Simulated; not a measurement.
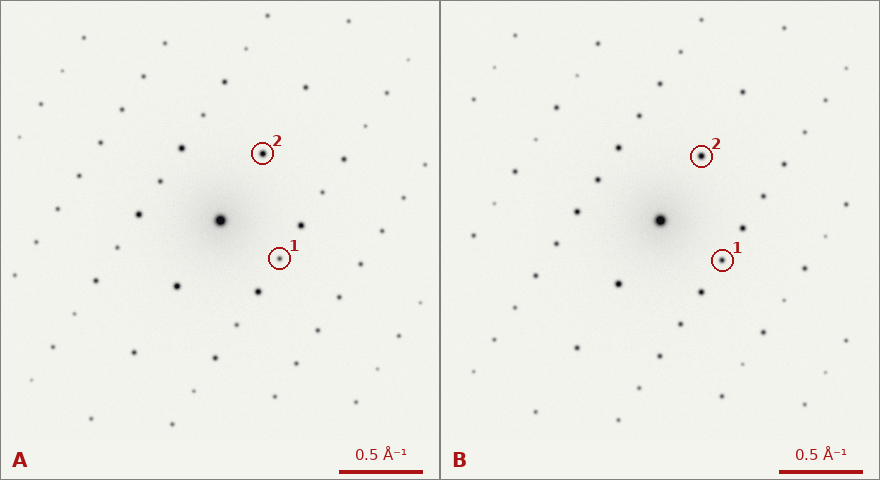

Kinematic electron diffraction patterns (120 kV, B = 0.5 Å², same scale) along [011] of the run's own cell, for the start and the end of one relaxation of LiCu with the program, DFT PBE, scalar-relativistic, plane waves, PAW. k mesh 12×16×12. The start is a generated model structure, and the relaxation ends in the nearest stationary point of its symmetry, not necessarily the ground state. Spot 1 is 0 -1 1 and spot 2 is 2 0 0 in both.

Start structure:

```yaml
crystal:
  lattice:
    - [4.19739, 0.00000, 0.00000]
    - [0.00000, 2.77768, 0.00000]
    - [0.00000, 0.00000, 4.28557]
  atoms:
    - { symbol: Li, position: [0.75000, 0.00000, 0.68700] }
    - { symbol: Li, position: [0.25000, 0.00000, 0.31300] }
    - { symbol: Cu, position: [0.75000, 0.50000, 0.18800] }
    - { symbol: Cu, position: [0.25000, 0.50000, 0.81200] }
```

Question: Which pattern belongs to the start structure, and which to the relaxed one?

Answer: A is the start: its cell gives d(1) = 2.331 Å, d(2) = 2.099 Å and an angle of 90.0°. B is the relaxed structure, with d(1) = 2.241 Å (-3.9 %), d(2) = 2.174 Å (+3.6 %) and 90.0°.

Question: Name reflections whose intensity changes strongly on relaxation.

Answer: 0 2 -2 goes from 14 to 1.7 % of the strongest spot; 2 2 -2 goes from 9.8 to 1.2 % of the strongest spot; 2 -1 1 goes from 8.1 to 19 % of the strongest spot.

Question: Summarise the relaxation behind the change.

Answer: The volume changed by +4.8 % to 13.09 Å³ an atom; with the mean shift removed, the atoms moved by up to 0.20 Å relative to the cell; the space group stayed Pmma (No. 51); the free energy fell by 30 meV an atom. Relaxed cell: a = 4.348 Å, b = 2.544 Å, c = 4.732 Å, α = 90.00°, β = 90.00°, γ = 90.00°.

Cost: the PBE cell relaxation behind this (4 atoms in its input) took 2.8 min on one thread of Intel Xeon 6975P-C (Granite Rapids), with a peak memory of 0.76 GiB. Launch command: `dft run input.yaml --threads 1 --pin off --max-ram 2560MiB --backend cpu --events-out ev --progress --plain --runs-dir out`. The host was shared with other jobs. The program was a development build.
